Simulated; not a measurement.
# A spherical jellium cluster from 12 to 15 electrons

Aim: add electrons one at a time to a jellium sphere with rs = 2.42 bohr, try the lowest free levels for each, keep the configuration of least energy, and see where shells close. The background charge grows with the count, so each cluster is neutral; its cation and anion are computed too.

The numbers are computed with a radial solver (version 2): non-relativistic spin-polarised Kohn-Sham, LDA (Slater exchange, Perdew-Wang correlation), spherically averaged shells.

### 1 What is given

* well: a jellium sphere with rs = 2.42 bohr
* functional: LDA (Slater exchange, Perdew-Wang correlation)
* levels: named by radial order: 1s, 1p, 1d, 2s, 1f and so on
* units: hartree and bohr; summary energies in eV
* configuration carried in: 1s2 1p6 1d(up 3, down 0) (N = 11, energy -0.345052)

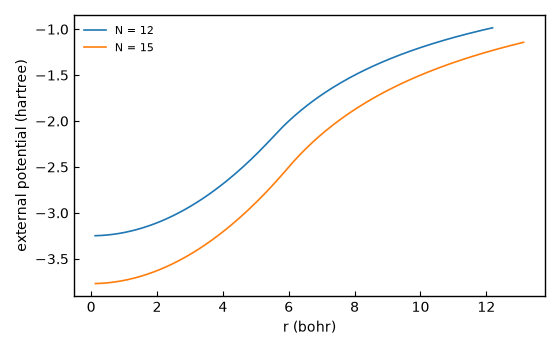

The external potential that the electrons feel, for the smallest and largest background.

### 2 Electron number 12

Candidate: add 1d up. The run's settings:

```ini
kind = jellium
xc = PW
rs = 2.42  # bohr
electrons = 12
background = 12  # e
configuration = 1s2 1p6 1d(up 4, down 0)
```

Started as:

```
$ python run_model.py task.json out
```

task.json names the series; the program runs every candidate in turn, and a move starts from the lowest state found so far. In the records, mag is the spin moment and err the last SCF error.

Results of the run (chosen fields of its result record, rounded):

```text
{
  "status": "converged",
  "energy_total [hartree]": -0.380064931,
  "energy_kinetic [hartree]": 1.844598,
  "energy_external [hartree]": -29.65294,
  "energy_hartree [hartree]": 14.17693,
  "energy_xc [hartree]": -2.343155,
  "energy_background [hartree]": 15.59449,
  "orbitals [level, occupation, hartree, mean radius in bohr]": [
    ["1s up", 1, -0.340911, 3.54729],
    ["1p up", 3, -0.238293, 4.44453],
    ["1d up", 4, -0.12344, 5.32336],
    ["1s down", 1, -0.321424, 3.43036],
    ["1p down", 3, -0.212182, 4.4135]
  ],
  "r2_mean [bohr^2]": 23.42704,
  "mag [bohr magneton]": 4,
  "err": 5.1e-11,
  "spill_out [electrons]": 2.955248
}
```

Candidate: add 2s up. Changed: configuration = 1s2 1p6 1d(up 3, down 0) 2s(up 1, down 0).

Result:

```text
{
  "status": "converged",
  "energy_total [hartree]": -0.359744016,
  "energy_kinetic [hartree]": 1.807086,
  "energy_external [hartree]": -29.52859,
  "energy_hartree [hartree]": 14.07599,
  "energy_xc [hartree]": -2.308719,
  "energy_background [hartree]": 15.59449,
  "orbitals [level, occupation, hartree, mean radius in bohr]": [
    ["1s up", 1, -0.347629, 3.56163],
    ["1p up", 3, -0.245815, 4.45346],
    ["1d up", 3, -0.131362, 5.32064],
    ["2s up", 1, -0.110335, 5.41309],
    ["1s down", 1, -0.323318, 3.56247],
    ["1p down", 3, -0.221482, 4.44363]
  ],
  "r2_mean [bohr^2]": 24.06106,
  "mag [bohr magneton]": 4,
  "err": 4.9e-11,
  "spill_out [electrons]": 3.142031
}
```

Candidate: add 1d down. Changed: configuration = 1s2 1p6 1d(up 3, down 1).

Result:

```text
{
  "status": "converged",
  "energy_total [hartree]": -0.359922625,
  "energy_kinetic [hartree]": 1.837218,
  "energy_external [hartree]": -29.62801,
  "energy_hartree [hartree]": 14.15468,
  "energy_xc [hartree]": -2.318302,
  "energy_background [hartree]": 15.59449,
  "orbitals [level, occupation, hartree, mean radius in bohr]": [
    ["1s up", 1, -0.338654, 3.51873],
    ["1p up", 3, -0.234454, 4.43455],
    ["1d up", 3, -0.119203, 5.33706],
    ["1s down", 1, -0.328936, 3.46196],
    ["1p down", 3, -0.221528, 4.42077],
    ["1d down", 1, -0.105886, 5.38706]
  ],
  "r2_mean [bohr^2]": 23.54364,
  "mag [bohr magneton]": 2,
  "err": 4.2e-11,
  "spill_out [electrons]": 2.975127
}
```

Candidate: move 1d up to 2s up: the same state as a run above.

Candidate: move 1d up to 1d down: the same state as a run above.

The cation, at the same background. Changed: electrons = 11, configuration = 1s2 1p6 1d(up 3, down 0).

Result:

```text
{
  "status": "converged",
  "energy_total [hartree]": -0.186632072,
  "energy_kinetic [hartree]": 1.747009,
  "energy_external [hartree]": -27.78147,
  "energy_hartree [hartree]": 12.42348,
  "energy_xc [hartree]": -2.170146,
  "energy_background [hartree]": 15.59449,
  "orbitals [level, occupation, hartree, mean radius in bohr]": [
    ["1s up", 1, -0.491814, 3.4965],
    ["1p up", 3, -0.386078, 4.33931],
    ["1d up", 3, -0.265146, 5.09949],
    ["1s down", 1, -0.475435, 3.40664],
    ["1p down", 3, -0.364368, 4.31346]
  ],
  "r2_mean [bohr^2]": 21.35471,
  "mag [bohr magneton]": 3,
  "err": 5.6e-10,
  "spill_out [electrons]": 2.222391
}
```

The anion, at the same background (1s2 1p6 1d(up 5, down 0)): an occupied level came out unbound, so its energy isn't used.

| candidate | configuration | above the lowest (eV) |
| --- | --- | --- |
| add 1d up | 1s2 1p6 1d(up 4, down 0) | lowest |
| add 2s up | 1s2 1p6 1d(up 3, down 0) 2s(up 1, down 0) | 0.553 |
| add 1d down | 1s2 1p6 1d(up 3, down 1) | 0.548 |
| move 1d up to 2s up | 1s2 1p6 1d(up 3, down 0) 2s(up 1, down 0) | 0.553 |
| move 1d up to 1d down | 1s2 1p6 1d(up 3, down 1) | 0.548 |

Lowest: 1s2 1p6 1d(up 4, down 0).

From the same record, its empty bound levels (hartree) and its density (bohr, e/bohr³):

```text
empty: [["2s up", -0.10337], ["1f up", -0.011977], ["2p up", -0.025245], ["1d down", -0.096388], ["2s down", -0.087443], ["2p down", -0.015929]]
r: [0.1936, 0.6801, 1.167, 1.653, 2.14, 2.626, 3.113, 3.599, 4.086, 4.572, 5.059, 5.545, 6.032, 6.518, 7.005, 7.491, 7.978, 8.464, 8.951, 9.437]
n: [0.01056, 0.01131, 0.01277, 0.0146, 0.01641, 0.01771, 0.01806, 0.01717, 0.01506, 0.01207, 0.008806, 0.00588, 0.003661, 0.002183, 0.001263, 0.0007178, 0.0004023, 0.0002241, 0.000124, 6.854e-05]
```

### 3 13 electrons

Candidate: add 1d up. The run's settings:

```ini
kind = jellium
xc = PW
rs = 2.42  # bohr
electrons = 13
background = 13  # e
configuration = 1s2 1p6 1d(up 5, down 0)
```

Results of the run (chosen fields of its result record, rounded):

```text
{
  "status": "converged",
  "energy_total [hartree]": -0.428651469,
  "energy_kinetic [hartree]": 2.018497,
  "energy_external [hartree]": -33.996,
  "energy_hartree [hartree]": 16.29787,
  "energy_xc [hartree]": -2.569038,
  "energy_background [hartree]": 17.82002,
  "orbitals [level, occupation, hartree, mean radius in bohr]": [
    ["1s up", 1, -0.346305, 3.60736],
    ["1p up", 3, -0.247028, 4.49875],
    ["1d up", 5, -0.134708, 5.33597],
    ["1s down", 1, -0.322685, 3.46545],
    ["1p down", 3, -0.215705, 4.46598]
  ],
  "r2_mean [bohr^2]": 24.29581,
  "mag [bohr magneton]": 5,
  "err": 6.6e-11,
  "spill_out [electrons]": 3.087212
}
```

Candidate: add 2s up. Changed: configuration = 1s2 1p6 1d(up 4, down 0) 2s(up 1, down 0).

Result:

```text
{
  "status": "converged",
  "energy_total [hartree]": -0.40577972,
  "energy_kinetic [hartree]": 1.985404,
  "energy_external [hartree]": -33.87865,
  "energy_hartree [hartree]": 16.2016,
  "energy_xc [hartree]": -2.534148,
  "energy_background [hartree]": 17.82002,
  "orbitals [level, occupation, hartree, mean radius in bohr]": [
    ["1s up", 1, -0.351949, 3.62626],
    ["1p up", 3, -0.253679, 4.51015],
    ["1d up", 4, -0.141866, 5.3344],
    ["2s up", 1, -0.118121, 5.30881],
    ["1s down", 1, -0.322909, 3.61154],
    ["1p down", 3, -0.223821, 4.50227]
  ],
  "r2_mean [bohr^2]": 24.81387,
  "mag [bohr magneton]": 5,
  "err": 5.9e-11,
  "spill_out [electrons]": 3.270563
}
```

Candidate: add 1d down. Changed: configuration = 1s2 1p6 1d(up 4, down 1).

Result:

```text
{
  "status": "converged",
  "energy_total [hartree]": -0.403015445,
  "energy_kinetic [hartree]": 2.009915,
  "energy_external [hartree]": -33.96633,
  "energy_hartree [hartree]": 16.27133,
  "energy_xc [hartree]": -2.537944,
  "energy_background [hartree]": 17.82002,
  "orbitals [level, occupation, hartree, mean radius in bohr]": [
    ["1s up", 1, -0.344539, 3.57979],
    ["1p up", 3, -0.243805, 4.48922],
    ["1d up", 4, -0.131099, 5.34604],
    ["1s down", 1, -0.330405, 3.49714],
    ["1p down", 3, -0.225197, 4.47184],
    ["1d down", 1, -0.112022, 5.41402]
  ],
  "r2_mean [bohr^2]": 24.41554,
  "mag [bohr magneton]": 3,
  "err": 9.1e-10,
  "spill_out [electrons]": 3.11135
}
```

Candidate: move 1d up to 2s up: the same state as a run above.

Candidate: move 1d up to 1d down: the same state as a run above.

The cation, at the same background. Changed: electrons = 12, configuration = 1s2 1p6 1d(up 4, down 0).

Result:

```text
{
  "status": "converged",
  "energy_total [hartree]": -0.224255966,
  "energy_kinetic [hartree]": 1.927006,
  "energy_external [hartree]": -31.99938,
  "energy_hartree [hartree]": 14.41897,
  "energy_xc [hartree]": -2.39087,
  "energy_background [hartree]": 17.82002,
  "orbitals [level, occupation, hartree, mean radius in bohr]": [
    ["1s up", 1, -0.495354, 3.56003],
    ["1p up", 3, -0.393327, 4.40129],
    ["1d up", 4, -0.275643, 5.13793],
    ["1s down", 1, -0.47444, 3.44427],
    ["1p down", 3, -0.365853, 4.37159]
  ],
  "r2_mean [bohr^2]": 22.37582,
  "mag [bohr magneton]": 4,
  "err": 3.1e-11,
  "spill_out [electrons]": 2.368631
}
```

The anion, at the same background (1s2 1p6 1d(up 5, down 0) 2s(up 1, down 0)): an occupied level came out unbound, so its energy isn't used.

| candidate | configuration | above the lowest (eV) |
| --- | --- | --- |
| add 1d up | 1s2 1p6 1d(up 5, down 0) | lowest |
| add 2s up | 1s2 1p6 1d(up 4, down 0) 2s(up 1, down 0) | 0.622 |
| add 1d down | 1s2 1p6 1d(up 4, down 1) | 0.698 |
| move 1d up to 2s up | 1s2 1p6 1d(up 4, down 0) 2s(up 1, down 0) | 0.622 |
| move 1d up to 1d down | 1s2 1p6 1d(up 4, down 1) | 0.698 |

The series goes on from 1s2 1p6 1d(up 5, down 0).

### 4 N = 14

Candidate: add 2s up. The run's settings:

```ini
kind = jellium
xc = PW
rs = 2.42  # bohr
electrons = 14
background = 14  # e
configuration = 1s2 1p6 1d(up 5, down 0) 2s(up 1, down 0)
```

Results of the run (chosen fields of its result record, rounded):

```text
{
  "status": "converged",
  "energy_total [hartree]": -0.464677189,
  "energy_kinetic [hartree]": 2.15636,
  "energy_external [hartree]": -38.47438,
  "energy_hartree [hartree]": 18.45436,
  "energy_xc [hartree]": -2.763744,
  "energy_background [hartree]": 20.16273,
  "orbitals [level, occupation, hartree, mean radius in bohr]": [
    ["1s up", 1, -0.355115, 3.68856],
    ["1p up", 3, -0.260103, 4.56843],
    ["1d up", 5, -0.150969, 5.36072],
    ["2s up", 1, -0.125242, 5.23178],
    ["1s down", 1, -0.321784, 3.65873],
    ["1p down", 3, -0.225248, 4.56269]
  ],
  "r2_mean [bohr^2]": 25.56203,
  "mag [bohr magneton]": 6,
  "err": 7.6e-11,
  "spill_out [electrons]": 3.382697
}
```

Candidate: add 1d down. Changed: configuration = 1s2 1p6 1d(up 5, down 1).

Result:

```text
{
  "status": "converged",
  "energy_total [hartree]": -0.458759521,
  "energy_kinetic [hartree]": 2.176034,
  "energy_external [hartree]": -38.55154,
  "energy_hartree [hartree]": 18.51645,
  "energy_xc [hartree]": -2.762428,
  "energy_background [hartree]": 20.16273,
  "orbitals [level, occupation, hartree, mean radius in bohr]": [
    ["1s up", 1, -0.348982, 3.6388],
    ["1p up", 3, -0.251451, 4.54571],
    ["1d up", 5, -0.141355, 5.36873],
    ["1s down", 1, -0.330776, 3.531],
    ["1p down", 3, -0.227645, 4.52566],
    ["1d down", 1, -0.117035, 5.45211]
  ],
  "r2_mean [bohr^2]": 25.25077,
  "mag [bohr magneton]": 4,
  "err": 6.8e-11,
  "spill_out [electrons]": 3.232327
}
```

Candidate: add 2s down. Changed: configuration = 1s2 1p6 1d(up 5, down 0) 2s(up 0, down 1).

Result:

```text
{
  "status": "converged",
  "energy_total [hartree]": -0.447255879,
  "energy_kinetic [hartree]": 2.155105,
  "energy_external [hartree]": -38.45461,
  "energy_hartree [hartree]": 18.4351,
  "energy_xc [hartree]": -2.745575,
  "energy_background [hartree]": 20.16273,
  "orbitals [level, occupation, hartree, mean radius in bohr]": [
    ["1s up", 1, -0.349028, 3.77349],
    ["1p up", 3, -0.258062, 4.57726],
    ["1d up", 5, -0.149261, 5.34638],
    ["1s down", 1, -0.333278, 3.55225],
    ["1p down", 3, -0.231364, 4.54814],
    ["2s down", 1, -0.109914, 5.43498]
  ],
  "r2_mean [bohr^2]": 25.65346,
  "mag [bohr magneton]": 4,
  "err": 9.8e-11,
  "spill_out [electrons]": 3.383286
}
```

Candidate: move 2s up to 1d down: the same state as a run above.

Candidate: move 2s up to 2s down: the same state as a run above.

The cation, at the same background. Changed: electrons = 13, configuration = 1s2 1p6 1d(up 5, down 0).

Result:

```text
{
  "status": "converged",
  "energy_total [hartree]": -0.275681728,
  "energy_kinetic [hartree]": 2.099665,
  "energy_external [hartree]": -36.46735,
  "energy_hartree [hartree]": 16.54588,
  "energy_xc [hartree]": -2.616603,
  "energy_background [hartree]": 20.16273,
  "orbitals [level, occupation, hartree, mean radius in bohr]": [
    ["1s up", 1, -0.497504, 3.62129],
    ["1p up", 3, -0.398881, 4.46375],
    ["1d up", 5, -0.284371, 5.18259],
    ["1s down", 1, -0.47249, 3.48035],
    ["1p down", 3, -0.366226, 4.43105]
  ],
  "r2_mean [bohr^2]": 23.33449,
  "mag [bohr magneton]": 5,
  "err": 4.3e-11,
  "spill_out [electrons]": 2.498537
}
```

The anion, at the same background (1s2 1p6 1d(up 5, down 1) 2s(up 1, down 0)): an occupied level came out unbound, so its energy isn't used.

| candidate | configuration | above the lowest (eV) |
| --- | --- | --- |
| add 2s up | 1s2 1p6 1d(up 5, down 0) 2s(up 1, down 0) | lowest |
| add 1d down | 1s2 1p6 1d(up 5, down 1) | 0.161 |
| add 2s down | 1s2 1p6 1d(up 5, down 0) 2s(up 0, down 1) | 0.474 |
| move 2s up to 1d down | 1s2 1p6 1d(up 5, down 1) | 0.161 |
| move 2s up to 2s down | 1s2 1p6 1d(up 5, down 0) 2s(up 0, down 1) | 0.474 |

Lowest: 1s2 1p6 1d(up 5, down 0) 2s(up 1, down 0).

From the same record, its empty bound levels (hartree) and its density (bohr, e/bohr³):

```text
empty: [["1f up", -0.039021], ["2p up", -0.038479], ["1d down", -0.11623], ["2s down", -0.095468], ["1f down", -0.0102], ["2p down", -0.022774]]
r: [0.2022, 0.7104, 1.219, 1.727, 2.235, 2.743, 3.251, 3.76, 4.268, 4.776, 5.284, 5.792, 6.3, 6.809, 7.317, 7.825, 8.333, 8.841, 9.35, 9.858]
n: [0.01751, 0.01732, 0.01708, 0.01701, 0.0172, 0.01749, 0.01751, 0.01679, 0.01505, 0.01235, 0.009186, 0.006193, 0.003861, 0.002286, 0.001311, 0.0007364, 0.0004075, 0.0002234, 0.0001215, 6.596e-05]
```

[end of part 1 of 2]
